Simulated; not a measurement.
BrCuH2O (SMILES [OH2+][Cu-][Br])

Input

```
crystal:
  periodic: [false, false, false]
  atoms:
    - {symbol: O, position_ang: [-0.686613, 0.719323, -0.367679]}
    - {symbol: Cu, position_ang: [0.704461, -0.400792, 0.454093]}
    - {symbol: Br, position_ang: [2.253515, -1.680415, 1.359405]}
    - {symbol: H, position_ang: [-1.593442, 0.469798, -0.164126]}
    - {symbol: H, position_ang: [-0.628019, 0.818286, -1.323093]}
basis:
  gaussian: {orbitals: def2-TZVPP}
hamiltonian: {xc: pbe0, dispersion: d4}
output: {orbitals: {seedname: orbitals}}
```

Run with:

```sh
dft run in.yaml --threads 2 --pin off --events-out ev --progress --plain --max-ram 32768MiB --backend cpu
```

Geometry: PBE0-D4/def2-TZVP.

The calculation used an electronic-structure code, RKS PBE0-D4/def2-TZVPP.

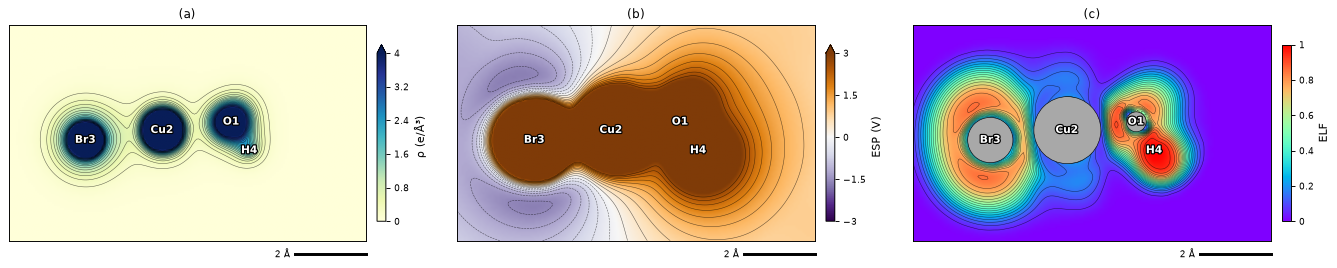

Figure 1. (a) electron density; (b) electrostatic potential; (c) electron localisation function on the plane of atoms Cu2, O1 and H4. Grey discs cover the atomic cores in the ELF map.

### Read the bonding off the picture.

The section cuts through O, Cu, Br and H sites. Cu–O (1.97 Å): ρ is about 0.54 e/Å³ halfway; the ELF peaks at about 0.90 in the valence shell of O, 0.6 Å from its nucleus, and is about 0.10 at the midpoint. Cu–Br (2.20 Å): the density is about 0.69 e/Å³ at the midpoint; the ELF peaks at about 0.70 in the valence shell of Br, 0.9 Å from its nucleus, and is about 0.50 at the midpoint. O–H (0.96 Å): ρ is about 3.9 e/Å³ halfway; the ELF climbs to about 1 towards the hydrogen, as it does in any bond to H; a covalent bond by its length. In this plane, outside the dense part of the molecule, the potential is most negative (−1.7 V) near Br3.

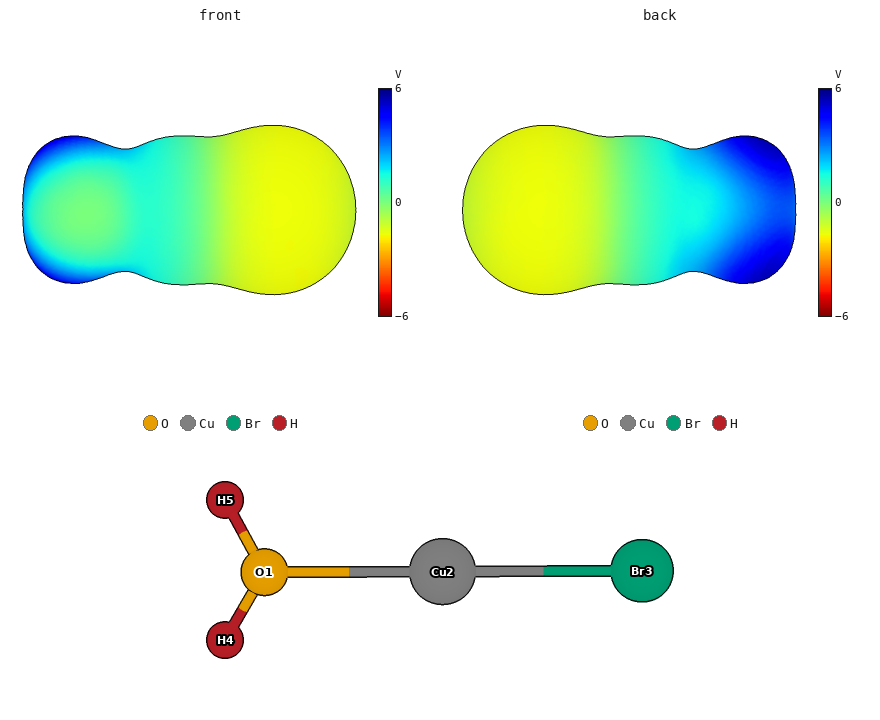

Figure 2. The molecular electrostatic potential painted on the density surface at 0.004 e/bohr³, seen from the front and from behind; red is negative and blue positive. The bare structure is drawn below in the same view.

### Describe the electrostatic potential map.

The most negative region (about −1.7 V) lies over Br3, the most positive (about +5.3 V) over H4 and H5.

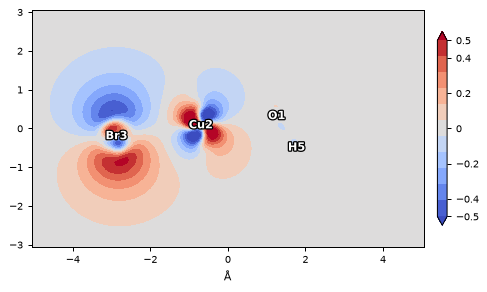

Figure 3. The HOMO−1 on the plane of atoms Cu2, O1 and H5 (values in Å⁻³ᐟ²; the overall sign is arbitrary).

### Where does this orbital lie, and at what energy?

By Hirshfeld shares it lies mainly on Br3 (about 75 %) and Cu2 (about 25 %). Its energy is −6.55 eV.

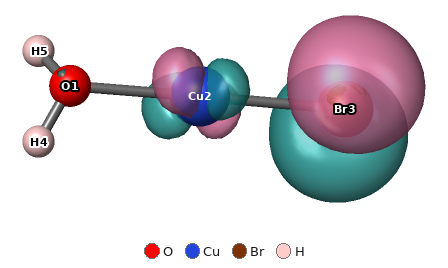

Figure 4. The HOMO at ±0.15 Å⁻³ᐟ² (teal and pink are the two phases), seen at a tilt.

### What is the character of this orbital?

By Hirshfeld shares it lies mainly on Br3 (about 75 %) and Cu2 (about 25 %). Its energy is −6.51 eV.

Run time: a run of the PBE0-D4/def2-TZVPP single point behind this (5 atoms in its input) took 2.9 s on 2 threads (processor not recorded). The program was a development build.
